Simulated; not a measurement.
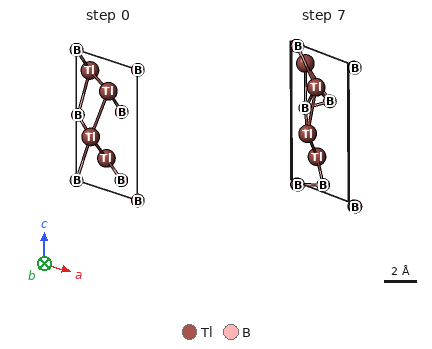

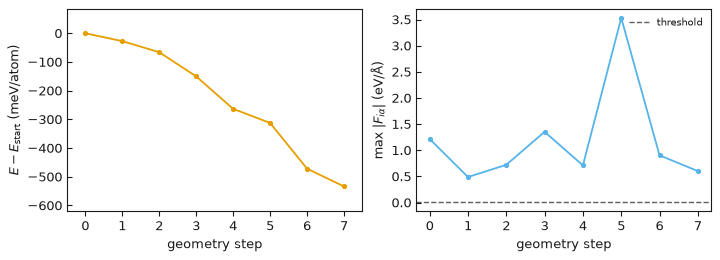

First and last geometry of a relaxation of solid TlB (built on the NaTl (B32)_227 type) (coarse preliminary run), with the history of the run. The picture is a ball-and-stick view of the cell of the calculation, reduced to other axes, seen along the b axis. Lengths and directions refer to the drawn axes.

All numbers below come from an electronic-structure code, DFT PBE, scalar-relativistic, plane waves, PAW. Set-up: plane-wave cutoff 420 eV; k-point mesh 6 × 6 × 6; occupations gaussian; smearing width 0.1 eV; no spin polarisation; cell and atoms relaxed; force threshold 0.015 eV/Å; at most 120 steps.

Q: Did the run converge, and what did it change?

A: The run was cut off at its time limit before the relaxation converged, so the last structure is only a point on the way. Over 7 geometry steps the energy falls by 534 meV per atom. The largest force component goes from 1.2 to 0.6 eV/Å. Pressure: 1.54 GPa at the start and 0.69 GPa at the end. A B atom moves most relative to the cell: 0.81 Å roughly along [3 2 1]. Largest moves by element: B 0.81 Å, Tl 0.36 Å. The volume changes by +5.3 %, with a 4.722 → 4.671 Å (−1.1 %), b 4.767 → 5.120 Å (+7.4 %), c 8.345 → 8.856 Å (+6.1 %), α 90.9° → 90.4°, β 105.4° → 107.3°, γ 119.2° → 123.9°. Some distances before and after: B–B 2.864 → 1.618 Å, B–B 2.799 → 1.622 Å, B–Tl 3.518 → 2.976 Å, B–Tl 3.338 → 2.884 Å. New bonds form: B–B (2.80 → 1.62 Å), B–B (2.86 → 1.62 Å). Among the angles between lasting bonds that change: Tl–Tl–B 72.5° → 58.5°, Tl–Tl–Tl 115.0° → 102.0°, Tl–Tl–Tl 104.1° → 116.6°. The space group stays P1 (No. 1). The run took 13 min on 1 thread of Intel(R) Xeon(R) Platinum 8259CL CPU @ 2.50GHz (Skylake/Cascade Lake), on a shared host, peak memory 0.8 GiB.
